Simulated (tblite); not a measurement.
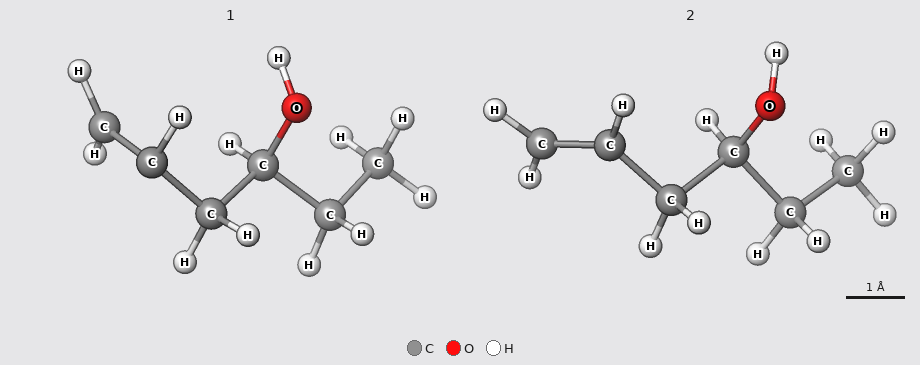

Two geometries of C₆H₁₂O (charge +1, multiplicity 2), drawn at one scale. One is the start of a relaxation, the other its converged end. A ball-and-stick model, seen from a free direction.

The calculation used GFN2-xTB geometry optimisation, gas phase (tblite). 

Which geometry has the lower energy?

Answer. Structure 2 is the relaxed one. After 117 geometry steps the energy has fallen by 1.617 eV. The atom that moves furthest after the best rigid fit is an H atom (1.08 Å). Largest moves by element: H 1.08 Å, C 0.51 Å, O 0.30 Å. Some distances before and after: C–C 1.500 → 1.337 Å, C–C 1.515 → 1.573 Å, C–C 1.539 → 1.572 Å, C–H 1.118 → 1.093 Å. Bond angles that change, for instance: C–C–C 110.2° → 123.5°, C–C–H 109.3° → 121.1°, C–O–H 108.3° → 114.6°.

Timing: the GFN2-xTB geometry optimisation behind this (19 atoms in its input) needed 0.52 s (wall time) on one thread of Intel Xeon 6975P-C, with a peak memory of 0.18 GiB. The host was shared with other jobs, which can slow a run.
